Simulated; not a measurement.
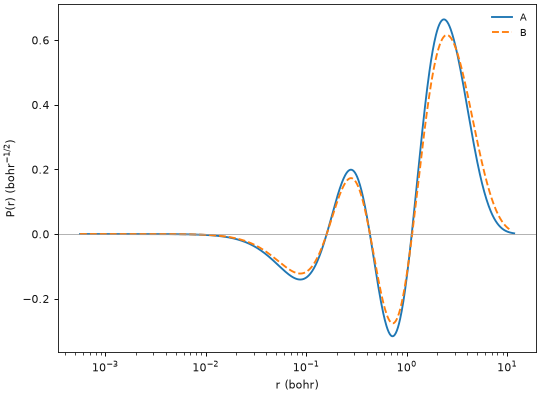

Th⁺ (Z = 90, 89 electrons) was computed in two configurations: [Rn] 5f1 6d2; [Rn] 6d1 7s2. Method: scalar-relativistic Kohn-Sham, PBE, spin-unpolarised, spherical densities, finite nucleus; computed with the in-house radial solver.

The plot shows P(r) = r R(r) of the 6d orbital in both runs (large components where relativistic).

Assign A and B.

A is [Rn] 6d1 7s2 (⟨r⟩ = 2.85 bohr, eigenvalue −9.53 eV); B is [Rn] 5f1 6d2 (⟨r⟩ = 3.17 bohr, eigenvalue −6.95 eV). The orbital is smaller where the other electrons screen the nucleus less.

Cost: of two timed runs behind this, the shorter took 0.23 s of wall time and the longer 0.24 s, on one thread (processor not recorded).
